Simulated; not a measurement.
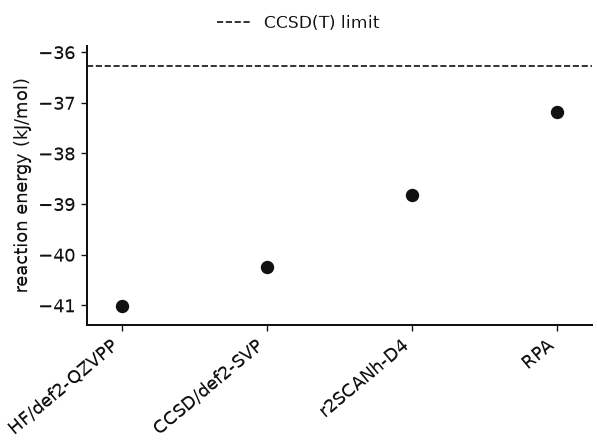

Electronic reaction energy of CH₄ClIOSi (CO[SiH](Cl)I) + GaHClF ([F][GaH][Cl]) → CH₄Cl₂OSi (CO[SiH](Cl)Cl) + GaHIF ([F][GaH][I]) (SMILES in brackets) at several levels (functionals in def2-TZVPP unless a basis is named), isolated molecules at PBE0-D4 triple-zeta geometries, minima by their frequencies, no zero-point or thermal terms. The line is frozen-core CCSD(T) at the basis limit (MP2 extrapolated from triple and quadruple zeta, plus CCSD(T) less MP2 in a smaller set). RPA holds a correlation term that converges slowly with the basis, so part of the distance to the limit is basis error. The distance of CCSD/def2-SVP to the limit includes basis error. Core potentials past Kr.

### What do zero-point energy and temperature add?

Zero-point change 1.4 kJ/mol; at 298.15 K and 1 bar the CCSD(T) limit plus thermal terms gives an enthalpy of reaction of −35.3 and a free energy of −34.2 kJ/mol (harmonic PBE0-D4 modes, ideal gas).

### What range do the values span, the line included?

From −41.0 kJ/mol (HF/def2-QZVPP) to −36.3 kJ/mol (CCSD(T) limit).

Known limits of this run: no scalar relativity up to krypton; outer-core shells are correlated without core-valence functions, which makes the correlated values less sure; spin-orbit coupling is left out, and with I it can shift these values; one conformer of each flexible molecule.
